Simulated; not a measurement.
# Optical response of HfO2

What colour and refractive index does HfO2 have at this level of theory?

Calculated with an electronic-structure code; DFT, PBE, plane-wave PAW, default files, scalar-relativistic, independent-particle optical response without local fields.

**1. Set-up**

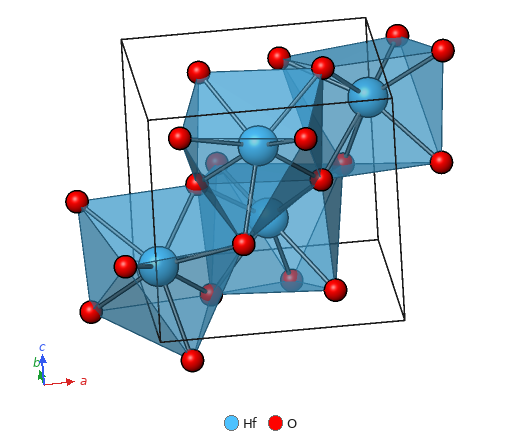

The cell as given, slightly off an axis (hafnium blue, oxygen red). Some periodic images of atoms are drawn too.

As a file:

```cif
data_structure
_symmetry_space_group_name_H-M 'Pca2_1'
_symmetry_Int_Tables_number 29
_cell_length_a 5.2195
_cell_length_b 5.0048
_cell_length_c 5.0327
_cell_angle_alpha 90.000
_cell_angle_beta 90.000
_cell_angle_gamma 90.000
_cell_volume 131.46
loop_
_atom_site_label
_atom_site_type_symbol
_atom_site_symmetry_multiplicity
_atom_site_Wyckoff_symbol
_atom_site_fract_x
_atom_site_fract_y
_atom_site_fract_z
_atom_site_occupancy
Hf1 Hf 4 a 0.96699 0.73252 0.74144 1
O1 O 4 a 0.63213 0.92865 0.87927 1
O2 O 4 a 0.23395 0.53988 0.49229 1
```

**2. Ground state and bands**

The self-consistent density comes first; it also tells whether there is a gap, which decides the occupations and the need for a Drude term.

This step: DFT, PBE, plane-wave PAW, default files, scalar-relativistic, ground state.

Input file input.yaml:

```yaml
crystal:
  lattice:
    - [5.21946336, 0.0, 0.0]
    - [0.0, 5.00476369, 0.0]
    - [0.0, 0.0, 5.03268505]
  atoms:
    - { symbol: Hf, position: [0.966994, 0.73252082, 0.74144035] }
    - { symbol: Hf, position: [0.533006, 0.73252082, 0.24144035] }
    - { symbol: Hf, position: [0.466994, 0.26747918, 0.74144035] }
    - { symbol: Hf, position: [0.033006, 0.26747918, 0.24144035] }
    - { symbol: O, position: [0.63212745, 0.9286454, 0.87926726] }
    - { symbol: O, position: [0.86787255, 0.9286454, 0.37926726] }
    - { symbol: O, position: [0.23394852, 0.53988305, 0.49229239] }
    - { symbol: O, position: [0.26605148, 0.53988305, 0.99229239] }
    - { symbol: O, position: [0.76605148, 0.46011695, 0.99229239] }
    - { symbol: O, position: [0.73394852, 0.46011695, 0.49229239] }
    - { symbol: O, position: [0.13212745, 0.0713546, 0.87926726] }
    - { symbol: O, position: [0.36787255, 0.0713546, 0.37926726] }
kpoints:
  mp_grid: { grid: [5, 5, 5] }
  band_path:
    path:
      - [[0.0, 0.0, 0.0], [0.0, 0.5, 0.0], [0.0, 0.5, 0.5], [0.0, 0.0, 0.5], [0.0, 0.0, 0.0], [0.5, 0.0, 0.0], [0.5, 0.5, 0.0], [0.5, 0.5, 0.5], [0.5, 0.0, 0.5], [0.5, 0.0, 0.0]]
      - [[0.0, 0.0, 0.5], [0.5, 0.0, 0.5]]
      - [[0.5, 0.5, 0.0], [0.0, 0.5, 0.0]]
      - [[0.0, 0.5, 0.5], [0.5, 0.5, 0.5]]
    npoints: 5
scf:
  occupations: { method: fermi_dirac, width: 0.05 }
  n_extra_bands: 16
hamiltonian:
  xc: pbe
  pseudopotentials: { kind: paw }
output:
  forces: true
  stress: true
  populations: true
  write_bands: true
```

The run is started by

```bash
$ dft run input.yaml --threads 4 --pin off --max-ram 8192MiB --backend cpu --events-out ev --progress --plain --runs-dir out
```

Numbers of over 12 decimals in the logs are rounded to 6 here.

The program printed:

```text
scf.n_extra_bands = 16 over 76 filled bands (N_el = 152.0): the run solves 92 bands
Engine: dft, x86_64-unknown-linux-gnu
Pseudopotentials: kind: paw
Pseudopotential: Hf, paw, valence charge 26, recommended cutoff 420 eV (normal), Hf.paw
Pseudopotential: O, paw, valence charge 6, recommended cutoff 420 eV (normal), O.paw
Functional definition: PBE
  parameter kappa = 0.804
  parameter beta = 0.066725
  exchange = pbe_x(kappa = kappa, mu = beta*pi^2/3)
  correlation = pbe_c(beta = beta)
Crystal: 12 atoms, lattice volume = 131.465 Å³
Basis set: ecut = 420 eV, 2577 PW (Γ), exchange–correlation on 72×72×72 points (8 copies of the dense FFT grid, shifted against one another)
Bands: 92, of which v1, the nominal top of the filled ones, is band 76 counted from 1 (75 counted from 0)
Symmetry: 4 space group operations
Space group: Pca21 (ITA 29), of the structure as read, at distance tolerance 5.1e-5 Å
k-points: 27 of 125 (time reversal used)
Non-local potential: Hf, projectors of the file, l = 0: 3, l = 1: 2, l = 2: 2, l = 3: 3
Non-local potential: O, projectors of the file, l = 0: 2, l = 1: 2, l = 2: 1
PAW form: soft (Blöchl's): semilocal exchange-correlation on the pseudo side does not see the compensation charge
PAW one-centre angular grid: Hf, 590 points (default); XC on 64 Gauss nodes
PAW one-centre angular grid: O, 110 points (default); XC on 64 Gauss nodes
Initial density: superposition of atomic densities (neutral atoms: chi_scale 0, normalization atom), corrected by the library's trained network
Initial wavefunctions: pseudopotential atomic-orbital guess
Functional: x = pbe(κ = 0.804, μ = 0.219515), c = pbe(β = 0.066725)
SCF iter   1: F=—  HF=-67446.244060 eV  |F-HF|=—  |Δ(HF+E_count)|=         —  Δρ=3.55e-3  dr2=1.17e-2  ethr=1.77e-3  ⟨swp⟩=5.4  Hψ=7758  notcnv=0  defer=69
preconditioner: auto → Resta (q_TF=auto, 2.795 Å⁻¹)  ε∞=5.5  [insulator: Δε(μ)=4.536 eV  Ē_g=18.271 eV  σ=0.050 eV  W_gap=1.00  n_scr=52 (ndim 8)  ℏωp=38.9 eV  f_vac=0.038  D(μ)=0.00/eV (n_scr^D=0)  ε∞_Penn≈5.5]
SCF iter   2: F=—  HF=-67446.243906 eV  |F-HF|=—  |Δ(HF+E_count)|=   1.54e-4  Δρ=1.69e-3  dr2=1.50e-3  ethr=7.67e-6  ⟨swp⟩=2.0  Hψ=4482  notcnv=0  defer=83
SCF iter   3: F=—  HF=-67446.244471 eV  |F-HF|=—  |Δ(HF+E_count)|=   5.65e-4  Δρ=7.86e-4  dr2=4.72e-4  ethr=9.88e-7  ⟨swp⟩=2.0  Hψ=2931  notcnv=0  defer=83
SCF iter   4: F=—  HF=-67446.244724 eV  |F-HF|=—  |Δ(HF+E_count)|=   2.53e-4  Δρ=1.37e-4  dr2=2.80e-5  ethr=3.11e-7  ⟨swp⟩=2.0  Hψ=3865  notcnv=0  defer=83
SCF iter   5: F=—  HF=-67446.244983 eV  |F-HF|=—  |Δ(HF+E_count)|=   2.59e-4  Δρ=8.48e-5  dr2=7.60e-6  ethr=1.84e-8  ⟨swp⟩=2.0  Hψ=4280  notcnv=0  defer=83
SCF iter   6: F=—  HF=-67446.244982 eV  |F-HF|=—  |Δ(HF+E_count)|=   1.72e-6  Δρ=3.29e-5  dr2=1.46e-6  ethr=5.00e-9  ⟨swp⟩=2.0  Hψ=3541  notcnv=0  defer=83
SCF iter   7: F=—  HF=-67446.244982 eV  |F-HF|=—  |Δ(HF+E_count)|=   4.34e-7  Δρ=9.24e-6  dr2=1.17e-7  ethr=9.60e-10  ⟨swp⟩=2.0  Hψ=3849  notcnv=0  defer=83
SCF iter   8: F=-67446.244982 eV  HF=-67446.244982 eV  |F-HF|=4.99e-9  |Δ(HF+E_count)|=   2.06e-8  Δρ=3.24e-6  dr2=1.37e-8  ethr=6.58e-11  ⟨swp⟩=10.1  Hψ=10448  notcnv=0
SCF 1 converged in 8 iterations: F = -67446.244982 eV  dr2 = 1.37e-8
  greatest PAW one-centre occupation: 0.999 electrons in one spin orbital (limit 2), on the Hf atom at site 3 (counted from 0), in its partial waves of l = 0
NSCF: frozen V_eff on 64 k-points
SCF converged after 8 iterations
Free energy (F): -67446.244982 eV
Harris-Foulkes:  -67446.244982 eV  (|F-HF|=4.99e-9)
Internal energy: -67446.244982 eV  (E = F + TS)
E sigma→0 (E₀):  -67446.244982 eV
Fermi energy:    17.454923 eV
--- Per-component energies (eV) ---
  E_band       = 178.532449
  E_kinetic    = 3097.858086
  E_local      = -23356.261513  (includes V_loc(G=0)·N_el)
  E_nonlocal   = -4586.468228
  E_hartree    = 10717.974150
  E_xc         = -1793.916204
  E_vxc        = -1822.955257  (∫ρ·V_xc dr)
  E_paw        = -28975.856887  (= ΣΔE_a)
  E_vpaw       = 5410.398671  (= ΣTr[D̂ρ^β])
  E_aug_tail   = 0.019849  (compensation charges beyond the density's cutoff)
  E_ewald      = -22549.594236
  E_smearing   = -0.000000  (= −TS)
  E_closure    = -0.000000  (closes the sum)
  Σ components = -67446.244982   (vs F -67446.244982, Δ=0.00e0)
--- Forces (eV/Å), atoms counted from 1 ---
  atom   1  Hf     0.05242249    -0.02688503     0.08950379
  atom   2  Hf    -0.05242249    -0.02688503     0.08950379
  atom   3  Hf     0.05242249     0.02688503     0.08950379
  atom   4  Hf    -0.05242249     0.02688503     0.08950379
  atom   5  O     -0.02968173    -0.03400368    -0.01108481
  atom   6  O      0.02968173    -0.03400368    -0.01108481
  atom   7  O      0.03440703     0.07916115    -0.07841571
  atom   8  O     -0.03440703     0.07916115    -0.07841571
  atom   9  O     -0.03440703    -0.07916115    -0.07841571
  atom  10  O      0.03440703    -0.07916115    -0.07841571
  atom  11  O     -0.02968173     0.03400368    -0.01108481
  atom  12  O      0.02968173     0.03400368    -0.01108481
  max |Σ_I F_I| component: 1.31e-5 eV/Å
--- Stress (GPa, compression-positive) ---
        9.831353       0.000000       0.000000
        0.000000       9.931503       0.000000
        0.000000       0.000000       9.508959
  P = ⅓ Tr σ = 9.7573 GPa (97.573 kbar)
--- Band table (eV; the first three rows and the last of 27) ---
  k-point 0: bands = [... 72 lower, 14.5594, 15.0744, 15.1895, 15.2397, 20.2376, 20.4950, 20.6013, 21.0321, ... 12 higher]
  k-point 1: bands = [... 72 lower, 14.3295, 15.0117, 15.1192, 15.1412, 20.1111, 20.4903, 20.5186, 20.9786, ... 12 higher]
  k-point 2: bands = [... 72 lower, 14.7729, 14.9675, 15.0031, 15.0062, 19.9199, 20.0990, 20.5395, 20.7087, ... 12 higher]
  k-point 26: bands = [... 72 lower, 14.2323, 14.4590, 14.5084, 14.6790, 19.7796, 20.0631, 20.0879, 20.3693, ... 12 higher]
--- Löwdin populations: 12 sites ---
  site symbol       q [e]
     0     Hf     24.5824
     1     Hf     24.5824
     2     Hf     24.5824
     3     Hf     24.5824
     4      O      6.6636
     5      O      6.6636
     6      O      6.6615
     7      O      6.6615
     8      O      6.6615
     9      O      6.6615
    10      O      6.6636
    11      O      6.6636
  spilling = 0.002433 (of n_electrons = 152.000000)
```

The job ended after 14 s (4 threads of Intel Xeon Platinum 8375C at 2.90GHz (Ice Lake), shared host; peak memory 1.2 GiB).

Numbers from this step:

```
free energy                  : -67446.2450 eV
Fermi energy                 : 17.45 eV
gap by band count            : 4.498 eV
electrons                    : 152
symmetry operations          : 4
pressure                     : 9.757 GPa
gap on the k-mesh            : 4.498 eV
volume                       : 131.5 Å³
gap on the path              : 4.560 eV
least direct gap on the path : 4.672 eV
```

There is a gap, 4.56 eV on the path, so no carriers' term is needed. The cell is left with a pressure of 9.8 GPa and forces up to 0.12 eV/Å, as it stands unrelaxed at this level.

Electronic bands along the path, in eV, zero at the Fermi level; v1 is the highest filled band, c1 the lowest empty one:

| point | v4 | v3 | v2 | v1 | c1 | c2 | c3 | c4 |
| --- | --- | --- | --- | --- | --- | --- | --- | --- |
| Γ | -2.90 | -2.38 | -2.27 | -2.21 | 2.78 | 3.04 | 3.15 | 3.58 |
| X | -3.01 | -2.60 | -2.40 | -2.33 | 2.36 | 2.73 | 2.81 | 3.44 |
| S | -3.22 | -3.22 | -2.57 | -2.57 | 2.38 | 2.38 | 2.78 | 2.78 |
| Y | -2.55 | -2.55 | -2.47 | -2.47 | 2.50 | 2.50 | 3.15 | 3.15 |
| Γ | -2.90 | -2.38 | -2.27 | -2.21 | 2.78 | 3.04 | 3.15 | 3.58 |
| Z | -2.89 | -2.89 | -2.59 | -2.59 | 3.04 | 3.04 | 3.46 | 3.46 |
| U | -2.83 | -2.83 | -2.68 | -2.68 | 2.54 | 2.54 | 2.99 | 2.99 |
| R | -3.04 | -3.04 | -3.04 | -3.04 | 2.52 | 2.52 | 2.52 | 2.52 |
| T | -2.90 | -2.90 | -2.90 | -2.90 | 3.04 | 3.04 | 3.04 | 3.04 |
| Z | -2.89 | -2.89 | -2.59 | -2.59 | 3.04 | 3.04 | 3.46 | 3.46 |
| jump to Y | -2.55 | -2.55 | -2.47 | -2.47 | 2.50 | 2.50 | 3.15 | 3.15 |
| T | -2.90 | -2.90 | -2.90 | -2.90 | 3.04 | 3.04 | 3.04 | 3.04 |
| jump to U | -2.83 | -2.83 | -2.68 | -2.68 | 2.54 | 2.54 | 2.99 | 2.99 |
| X | -3.01 | -2.60 | -2.40 | -2.33 | 2.36 | 2.73 | 2.81 | 3.44 |
| jump to S | -3.22 | -3.22 | -2.57 | -2.57 | 2.38 | 2.38 | 2.78 | 2.78 |
| R | -3.04 | -3.04 | -3.04 | -3.04 | 2.52 | 2.52 | 2.52 | 2.52 |

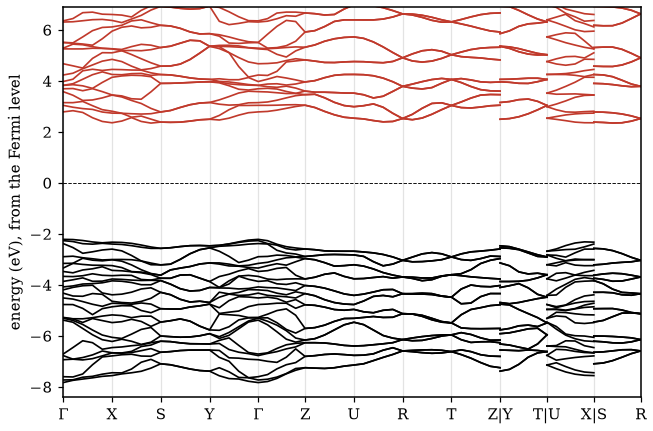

Electronic bands along the path; lines of filled and empty bands in two colours.

(Part 1 of 2 ends here.)

[Logs are printed without paths, hosts, clocks, repeated set-up lines and the standing remarks that a program may print on its own settings, such as how far it seeks lower states.]

[Hosts, paths, dates, database ids (printed as entryN), source tags and the programs' standing remarks are cut or masked in the printed files.]
